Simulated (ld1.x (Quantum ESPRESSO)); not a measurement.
## Pseudopotential generation for Ho

System: holmium (Ho, Z = 67), core [Kr] 4d10 5s2, reference valence 4f11 5p6 5d0 6s1 6p1, valence charge 19.
Method: ultrasoft potential, BP86, scalar-relativistic, made with ld1.x (Quantum ESPRESSO) 7.5.

### Input file
```
 &input
   title='Ho', zed=67., rel=1, dft='BP', iswitch=3,
   config='[Xe] 4f11 5d0 6s1 6p1',
   nld=4, rlderiv=3.70, eminld=-4.0, emaxld=5.0, deld=0.02
 /
 &inputp
   pseudotype=3, tm=.true., lloc=-1, rcloc=1.15,
   nlcc=.true.,
   which_augfun='PSQ', rmatch_augfun_nc=.true.,
   file_pseudopw='Ho.UPF', file_wfcaegen='ae.wfc', file_wfcncgen='nc.wfc', file_beta='beta', file_chi='chi', file_wfcusgen='us.wfc'
 /
8
6S  1  0   1.00   0.00  2.15  2.50  0.0
6S  1  0   0.00   2.50  2.15  2.50  0.0
5P  2  1   6.00   0.00  2.15  2.80  0.0
6P  3  1   1.00   0.00  2.15  2.80  0.0
5D  3  2   0.00   0.00  3.25  3.40  0.0
5D  3  2   0.00   0.25  3.25  3.40  0.0
4F  4  3  11.00   0.00  1.00  1.20  0.0
4F  4  3   0.00   4.60  1.00  1.20  0.0
 &test
   configts(1)='4f11 5p6 5d0 6s1 6p1'
 /
```

Hardware: 1 CPU thread, shared host.

Run as:
```bash
ld1.x < Ho.in > Ho.out
```

### The program's output
```
     Program LD1 v.7.5
     --------------------------- All-electron run ----------------------------

     Ho
     scalar relativistic calculation

     atomic number is 67.00
     dft =BP   lsd =0 sic =0 latt =0  beta=0.20 tr2=1.0E-14
     Exchange-correlation= BP
                           (   1   1   1   1   0   0   0)
     mesh =1265 r(mesh) =  99.01857 a.u. xmin = -7.00 dx = 0.01250
     1 Ry =  13.60569312 eV, c = 137.03599908

     n l     nl                  e(Ry)          e(Ha)          e(eV)
     1 0     1S 1( 2.00)     -4079.9305     -2039.9653    -55510.2825
     2 0     2S 1( 2.00)      -682.5069      -341.2534     -9285.9789
     2 1     2P 1( 6.00)      -604.6177      -302.3089     -8226.2430
     3 0     3S 1( 2.00)      -152.5255       -76.2628     -2075.2156
     3 1     3P 1( 6.00)      -128.7267       -64.3633     -1751.4154
     4 0     4S 1( 2.00)       -30.2149       -15.1074      -411.0944
     4 1     4P 1( 6.00)       -22.3846       -11.1923      -304.5585
     3 2     3D 1(10.00)       -98.5404       -49.2702     -1340.7104
     5 0     5S 1( 2.00)        -3.8228        -1.9114       -52.0113
     5 1     5P 1( 6.00)        -2.0194        -1.0097       -27.4756
     4 2     4D 1(10.00)       -11.8120        -5.9060      -160.7104
     4 3     4F 1(11.00)        -0.3476        -0.1738        -4.7288
     5 2     5D 1( 0.00)        -0.1637        -0.0818        -2.2266
     6 0     6S 1( 1.00)        -0.3498        -0.1749        -4.7595
     6 1     6P 1( 1.00)        -0.1389        -0.0695        -1.8898

     final scf error:  5.4E-15 reached in  27 iterations

     Etot =  -25235.943234 Ry,  -12617.971617 Ha, -343352.499306 eV

     Ekin =   27295.477435 Ry,   13647.738718 Ha,  371373.889631 eV
     Encl =  -61837.381099 Ry,  -30918.690550 Ha, -841340.430763 eV
     Eh   =    9849.827171 Ry,    4924.913585 Ha,  134013.725799 eV
     Exc  =    -543.866741 Ry,    -271.933370 Ha,   -7399.683973 eV

     normalization and overlap integrals

     s(1S/1S) =  1.000000  <r> =   0.0207  <r2> =    0.0006  r(max) =   0.0132
     s(2S/2S) =  1.000000  <r> =   0.0881  <r2> =    0.0092  r(max) =   0.0749
     s(2P/2P) =  1.000000  <r> =   0.0781  <r2> =    0.0074  r(max) =   0.0605
     s(3S/3S) =  1.000000  <r> =   0.2298  <r2> =    0.0604  r(max) =   0.2113
     s(3P/3P) =  1.000000  <r> =   0.2289  <r2> =    0.0607  r(max) =   0.2086
     s(4S/4S) =  1.000000  <r> =   0.5188  <r2> =    0.3038  r(max) =   0.4821
     s(4P/4P) =  1.000000  <r> =   0.5501  <r2> =    0.3443  r(max) =   0.5068
     s(3D/3D) =  1.000000  <r> =   0.2079  <r2> =    0.0507  r(max) =   0.1687
     s(5S/5S) =  1.000000  <r> =   1.2763  <r2> =    1.8360  r(max) =   1.1278
     s(5P/5P) =  1.000000  <r> =   1.5190  <r2> =    2.6325  r(max) =   1.2941
     s(4D/4D) =  1.000000  <r> =   0.5965  <r2> =    0.4132  r(max) =   0.5196
     s(4F/4F) =  1.000000  <r> =   0.8525  <r2> =    1.0139  r(max) =   0.5261
     s(5D/5D) =  1.000000  <r> =   3.1934  <r2> =   12.9584  r(max) =   2.0551
     s(6S/6S) =  1.000000  <r> =   3.9436  <r2> =   17.7141  r(max) =   3.3046
     s(6P/6P) =  1.000000  <r> =   5.5498  <r2> =   35.2407  r(max) =   4.6312

     ------------------------ End of All-electron run ------------------------

     --------------------- Generating US pseudopotential ---------------------

      Generating local potential from pseudized AE potential:
      Matching radius rcloc =   1.1500

      Local pseudo, rcloc= 1.156 Estimated cut-off energy=    18.56 Ry

      Computing core charge for nlcc:

       r > 0.73 : true rho core
       r < 0.73 : rho core = a sin(br)/r    a=  56.29  b=   3.55

      Integrated core pseudo-charge :  17.75
      Wfc-us  6S rcutus= 2.510  Estimated cut-off energy=    18.72 Ry
      Wfc-us  6S rcutus= 2.510  Estimated cut-off energy=     9.91 Ry
      Wfc-us  5P rcutus= 2.774  Estimated cut-off energy=    11.33 Ry
      Wfc-us  6P rcutus= 2.774  Estimated cut-off energy=    21.29 Ry
      Wfc-us  5D rcutus= 3.388  Estimated cut-off energy=     9.95 Ry
      Wfc-us  5D rcutus= 3.388  Estimated cut-off energy=    14.02 Ry
      Wfc-us  4F rcutus= 1.186  Estimated cut-off energy=   112.53 Ry
           3        1266        1265   99.018567257878956

 %%%%%%%%%%%%%%%%%%%%%%%%%%%%%%%%%%%%%%%%%%%%%%%%%%%%%%%%%%%%%%%%%%%%%%%%%%%%%%
     Error in routine compute_chi (1):
     n is too large
 %%%%%%%%%%%%%%%%%%%%%%%%%%%%%%%%%%%%%%%%%%%%%%%%%%%%%%%%%%%%%%%%%%%%%%%%%%%%%%

     stopping ...
```

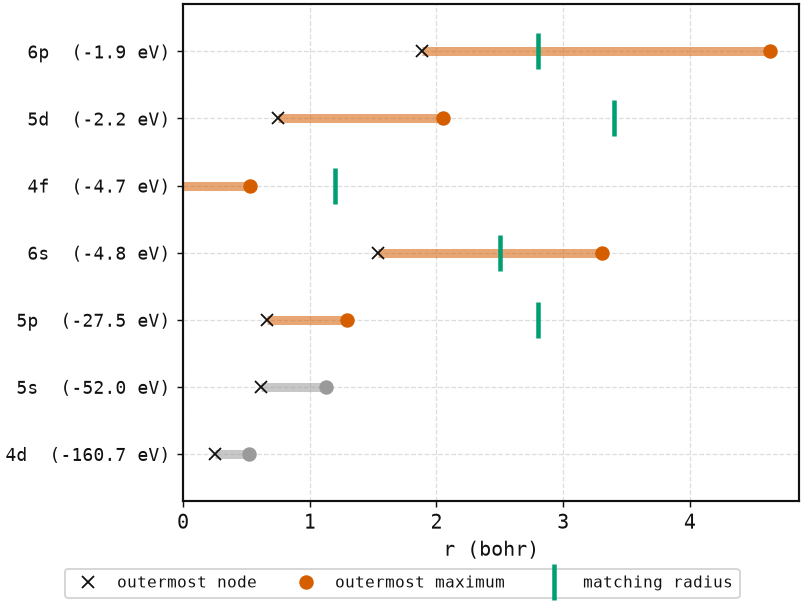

*Outer shells of the all-electron reference atom: each bar runs from the outermost node (or the nucleus) to the outermost maximum of u(r); the tick is the radius chosen for the pseudo-wave. Shells without a tick have no pseudo-wave of their own. Levels, nodes and maxima are from ld1.x, scalar-relativistic.*

- Radii against the shells: 5p: 2.80 bohr, outside the maximum; 6s: 2.50 bohr, between node and maximum; 4f: 1.20 bohr, outside the maximum; 5d: 3.40 bohr, outside the maximum; 6p: 2.80 bohr, between node and maximum.

### What the run reported

```tsv
quantity	value
outcome	ended with an error
```

### Diagnosis

The generator stopped with the message “compute_chi: n is too large”. In words: the routine that builds χ = (ε − T − V_loc)φ ran off the radial mesh.

Run time: the run behind this lasted 0.11 s of wall time on one thread (processor not recorded).
